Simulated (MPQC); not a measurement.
# AlClO (SMILES [O]=[Al][Cl]): levels of theory compared

Aim: a comparison of 6 runs (HF/STO-3G, HF/def2-SVP, BLYP/6-31G**, PBE/def2-SVP, PBE0/def2-SVP, B3LYP/aug-cc-pVDZ) of AlClO. 

The results are computed with MPQC 2.3.1.

4 further runs of the same task are left out: 3 that didn't finish, 1 set aside as unsound or not needed.

## (1) The structure to begin with

AlClO: 3 atoms, total charge 0, spin state singlet. SMILES: `[O]=[Al][Cl]`. The shape comes from GFN2-xTB, which is rough for such elements, and wasn't checked as a minimum.

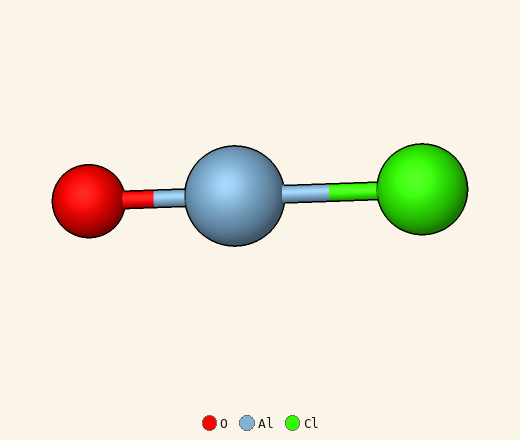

The structure, seen from a chosen angle (oxygen red, aluminium light blue, chlorine green).

## (2) Energy and forces at HF/STO-3G (run 1)

File job.in:

```
molecule<Molecule>: (
    symmetry = c1
    unit = angstrom
    { atoms geometry } = {
        O  [ 0.107470       1.694260       0.245960 ]
        Al [ 0.009340       0.147220       0.021380 ]
        Cl [ -0.116820      -1.841490      -0.267330 ]
    }
)
basis<GaussianBasisSet>: (
    name = "STO-3G"
    molecule = $:molecule
    basisdir = "."
    puream = yes
)
mpqc: (
    checkpoint = no
    savestate = no
    restart = no
    do_energy = yes
    do_gradient = yes
    optimize = no
    mole<CLHF>: (
        molecule = $:molecule
        basis = $:basis
        total_charge = 0
        memory = 1000000000
        print_evals = yes
        print_npa = yes
        maxiter = 120
        value_accuracy = 1e-08
        guess_wavefunction<CLHF>: (
            molecule = $:molecule
            total_charge = 0
            memory = 1000000000
            value_accuracy = 1e-3
            basis<GaussianBasisSet>: (
                name = "STO-2G"
                molecule = $:molecule
            )
        )
    )
)
```

The basis set STO-3G is read from a file made from the Basis Set Exchange's data (not shown).

Command:

```bash
mpqc -o job.out job.in
```

Output:

```text
MPQC: Massively Parallel Quantum Chemistry
[...]
      CLSCF::init: total charge = 0
[...]
      nbasis = 23
[...]
      iter     1 energy = -745.5053030710 delta = 5.24975e-01
[...]
  LUMO is    20   A =   0.268543
  total scf energy = -767.4372923706
[...]
Value of the MolecularEnergy: -767.4372923706
  Gradient of the MolecularEnergy:
      1    0.0004441217
      2    0.0070029322
      3    0.0010165222
      4   -0.0022181129
      5   -0.0349680384
      6   -0.0050762833
      7    0.0017739912
      8    0.0279651062
      9    0.0040597612
  Function Parameters:
    value_accuracy    = 8.787521e-10 (1.000000e-08) (computed)
[...]
      symmetry = c1
[...]
```

It took 0.48 s on 1 thread of AMD EPYC 7R43 (Zen 3), shared host; peak memory 0.079 GiB.

## (3) Energy and gradient at HF/def2-SVP (run 2)

File input.in:

```
molecule<Molecule>: (
  symmetry = c1
  unit = angstrom
  { atoms geometry } = {
    O  [ 0.107470       1.694260       0.245960 ]
    Al [ 0.009340       0.147220       0.021380 ]
    Cl [ -0.116820      -1.841490      -0.267330 ]
  }
)
basis<GaussianBasisSet>: (
  name = "def2-SVP"
  molecule = $:molecule
  basisdir = "."
  puream = yes
)
mpqc: (
  checkpoint = no
  savestate = no
  restart = no
  do_energy = yes
  do_gradient = yes
  optimize = no
  mole<CLHF>: (
    molecule = $:molecule
    basis = $:basis
    total_charge = 0
    memory = 1000000000
    print_evals = yes
    print_npa = yes
    maxiter = 120
    value_accuracy = 1e-08
    guess_wavefunction<ExtendedHuckelWfn>: (
      molecule = $:molecule
      total_charge = 0
      multiplicity = 1
      basis<GaussianBasisSet>: (
        name = "STO-3G"
        molecule = $:molecule
      )
    )
  )
)
```

The basis set def2-SVP is read from a file made from the Basis Set Exchange's data (not shown).

Command:

```bash
mpqc -o input.out input.in
```

Output:

```text
MPQC: Massively Parallel Quantum Chemistry
[...]
  CLSCF::init: total charge = 0
[...]
  nbasis = 50
[...]
  iter     1 energy = -769.7538941696 delta = 2.14546e-01
[...]
  LUMO is    20   A =   0.022842
  total scf energy = -776.0261104720
[...]
Value of the MolecularEnergy: -776.0261104720
  Gradient of the MolecularEnergy:
      1   -0.0002042639
      2   -0.0032171731
      3   -0.0004672161
      4   -0.0009958228
      5   -0.0157026707
      6   -0.0022793175
      7    0.0012000866
      8    0.0189198438
      9    0.0027465336
  Function Parameters:
    value_accuracy    = 8.757743e-09 (1.000000e-08) (computed)
[...]
      symmetry = c1
[...]
```

It took 2.1 s on 1 thread of AMD EPYC 7R43 (Zen 3), shared host; peak memory 0.09 GiB.

Runs 3 to 5 aren't shown in full; the table further down has their settings and results.

## (4) Energy and gradient at B3LYP/aug-cc-pVDZ (run 6)

File input.in:

```
% AlClO
molecule<Molecule>: (
  symmetry = c1
  unit = angstrom
  { atoms geometry } = {
    O  [ 0.107470     1.694260     0.245960 ]
    Al [ 0.009340     0.147220     0.021380 ]
    Cl [ -0.116820    -1.841490    -0.267330 ]
  }
)
basis<GaussianBasisSet>: (
  name = "aug-cc-pVDZ"
  molecule = $:molecule
  basisdir = "."
  puream = yes
)
mpqc: (
  checkpoint = no
  savestate = no
  restart = no
  do_energy = yes
  do_gradient = yes
  optimize = no
  mole<CLKS>: (
    molecule = $:molecule
    basis = $:basis
    total_charge = 0
    memory = 1000000000
    print_evals = yes
    print_npa = yes
    maxiter = 120
    value_accuracy = 1e-08
    functional<StdDenFunctional>: ( name = "B3LYP" )
    integrator<RadialAngularIntegrator>: ( grid = xfine )
    guess_wavefunction<CLHF>: (
      molecule = $:molecule
      total_charge = 0
      memory = 1000000000
      value_accuracy = 1e-3
      basis<GaussianBasisSet>: (
        name = "MINI (Huzinaga)"
        molecule = $:molecule
      )
    )
  )
)
```

The basis set aug-cc-pVDZ is read from a file made from the Basis Set Exchange's data (not shown).

Command:

```bash
mpqc input.in > input.out
```

Output:

```text
MPQC: Massively Parallel Quantum Chemistry
[...]
      CLSCF::init: total charge = 0
[...]
      nbasis = 23
[...]
      iter     1 energy = -771.6867941448 delta = 5.15792e-01
[...]
  Integrated electron density error = 0.001782884658
  iter     1 energy = -777.6274076129 delta = 1.53075e-01
  Integrated electron density error = 0.000499140888
  iter     2 energy = -777.8031006345 delta = 6.17577e-02
[...]
  Integrated electron density error = -0.000001734059
  iter    15 energy = -777.9438982609 delta = 4.94533e-07
  Integrated electron density error = -0.000001734064
  iter    16 energy = -777.9438982608 delta = 3.56876e-08
  Integrated electron density error = -0.000001734063
  iter    17 energy = -777.9438982608 delta = 2.15709e-08
[...]
  LUMO is    20   A =  -0.102167
  total scf energy = -777.9438982608
[...]
  Integrated electron density error = -0.000001744524
  Total Gradient:
[...]
Value of the MolecularEnergy: -777.9438982608
  Gradient of the MolecularEnergy:
      1   -0.0032218318
      2   -0.0508225016
      3   -0.0073786189
      4    0.0010956001
      5    0.0173913175
      6    0.0025268110
      7    0.0021262317
      8    0.0334311841
      9    0.0048518079
  Closed Shell Kohn-Sham (CLKS) Parameters:
    Function Parameters:
[...]
        symmetry = c1
[...]
```

It took 2.2 min on 1 thread of AMD EPYC 7R43 (Zen 3), shared host; peak memory 0.54 GiB.

## (5) The series

```tsv
run	level	starting guess	integration grid	energy (Eh)	HOMO energy (eV)	LUMO energy (eV)	HOMO–LUMO gap (eV)	wall time
1	HF/STO-3G	STO-2G	–	-767.437292	-7.43	7.31	14.74	0.48 s
2	HF/def2-SVP	huckel STO-3G	–	-776.026110	-11.16	0.62	11.78	2.1 s
3	BLYP/6-31G** (spherical functions)	STO-3G	xfine	-777.850706	-6.35	-3.18	3.17	17 s
4	PBE/def2-SVP	MINI (Huzinaga)	xfine	-777.214858	-6.40	-3.10	3.29	20 s
5	PBE0/def2-SVP	STO-3G	xfine	-777.264104	-7.76	-2.30	5.46	17 s
6	B3LYP/aug-cc-pVDZ	MINI (Huzinaga)	xfine	-777.943898	-7.76	-2.78	4.98	2.2 min
```

## (6) Results

```
                       quantity          value
            run 6: total energy  -777.94390 Eh
             run 6: HOMO energy       -7.76 eV
             run 6: LUMO energy       -2.78 eV
           run 6: HOMO–LUMO gap        4.98 eV
run 6: largest force on an atom     2.646 eV/Å
```

The HOMO–LUMO gap runs from 3.17 eV (BLYP/6-31G**) to 14.74 eV (HF/STO-3G). The two ends differ in method and basis. Totals of different functionals can't be ranked against each other. In run 1 the basis is minimal, so the values are rough. All runs together took 3.1 min, the longest 2.2 min.
